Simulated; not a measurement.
# AlCl₃ bilayer: how its atoms lie

AlCl₃ bilayer; a = 5.942 Å in the plane. The picture shows the structure after relaxing cell and atoms with PBE with D4 dispersion.

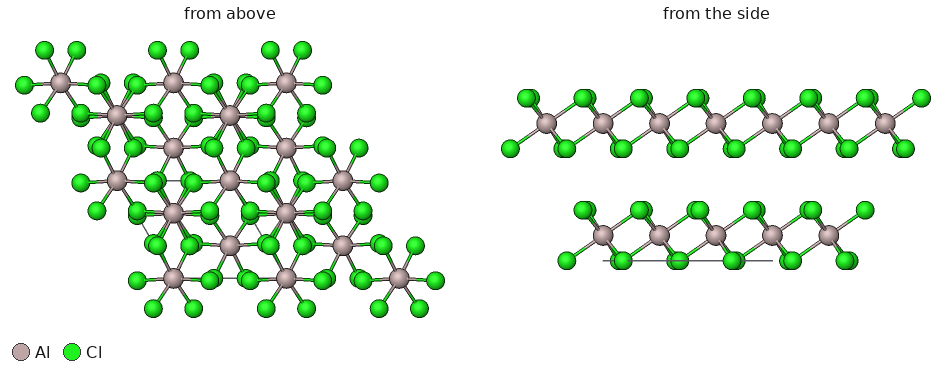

Two layers lie on one another. The gap between them, from the highest nuclei of one to the lowest of the next, measures 3.23 Å, and no bonds cross it. The closest atoms on its two sides are 3.75 Å apart. Each Al has six Cl neighbours, 2.33 Å away, at the corners of an octahedron. Seen from above, the upper and lower neighbours of Al show at different places, turned by about 60°, which tells the octahedron from a prism.

The run (cell relaxation, PBE-D4, AlCl3, 16 atoms, k-mesh 6×6×1, cutoff 420 eV) took 81 s on 4 threads of Intel Xeon Platinum 8488C (Sapphire Rapids), shared host.
